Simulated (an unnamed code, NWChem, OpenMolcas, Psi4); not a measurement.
## Calibrating HF/3-21G on fluorocarbon molecules

The atomisation enthalpy at 298 K in kJ/mol of 6 fluorocarbon molecules: x at HF/3-21G, y from tabulated heats of molecules and atoms (Active Thermochemical Tables, CRC Handbook of Chemistry and Physics). Shapes, held fixed at every level: PBE0-D4/def2-TZVP. Flexible molecules stand in one conformer, not always the lowest. Computed values hold a harmonic thermal term (PBE0-D4/def2-TZVP) and the atoms' spin-orbit lowering. Programs: unnamed code, NWChem 7.3.0, OpenMolcas 26.06, Psi4 1.11. A level may come from different programs for different species; with the same settings they agree closely.

| molecule | x (kJ/mol) | y (kJ/mol) |
| --- | --- | --- |
| CH2F2 (difluoromethane) | 1098 | 1763 |
| C2HF3 (trifluoroethylene) | 1385 | 2378 |
| C2H2F2 (vinylidene fluoride) | 1505 | 2361 |
| C2H4F2 (1,2-difluoroethane) | 1920 | 2915 |
| C2H4F2 (1,1-difluoroethane) | 1989 | ? |
| C2H3F3 (1,1,1-trifluoroethane) | 2002 | 3070 |

Fit y = c + s·x to the known rows and predict y for C2H4F2 (1,1-difluoroethane).


1. Means of the 5 rows: x = 1582.00, y = 2497.4.
2. Σ(Δx)² = 569638, Σ(Δx·Δy) = 771115, so the slope is 771115/569638 = 1.3537.
3. Intercept: 2497.4 − (1.3537) × 1582.00 = 355.8. The largest residual of the fit is 147.
4. C2H4F2 (1,1-difluoroethane): 355.8 + 1.3537 × 1989 = 3048 kJ/mol.

The tabulated heats give 2965 kJ/mol, so the prediction is off by +83 kJ/mol, within the largest residual. Uncorrected, HF/3-21G misses C2H4F2 (1,1-difluoroethane) by -976 kJ/mol, and the other rows by 915 on average. With references in doubt, neither the misses nor the line can be laid on the level alone. Hartree–Fock lacks correlation, which doesn't scale simply with the atomisation energy. Left out in turn, the other rows are missed by 104 kJ/mol on average. The heats of C2H3F3 (1,1,1-trifluoroethane) come from older tables and can be uncertain by 10 kJ/mol or more. The tabulated values of C2HF3, C2H2F2 are in doubt (older tables, estimates, or at odds with other calculations) and kept here.

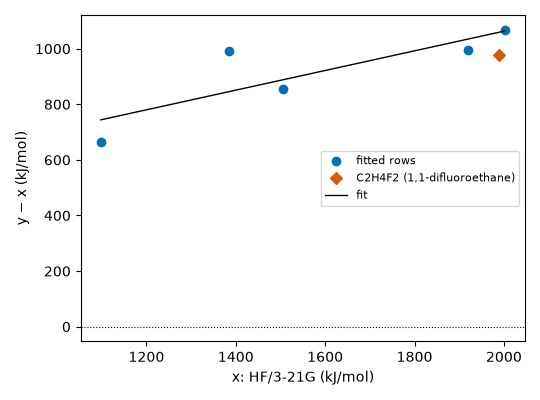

The correction y − x against x, with the fitted line and the withheld molecule.

Run times: PBE0-D4/def2-TZVP vibrational analysis in the unnamed code (6 runs, 5 to 8 atoms), 7 to 87 s each on 2 to 4 threads. The times give a sense of scale. Some hosts were shared, and the unnamed code was a development build.
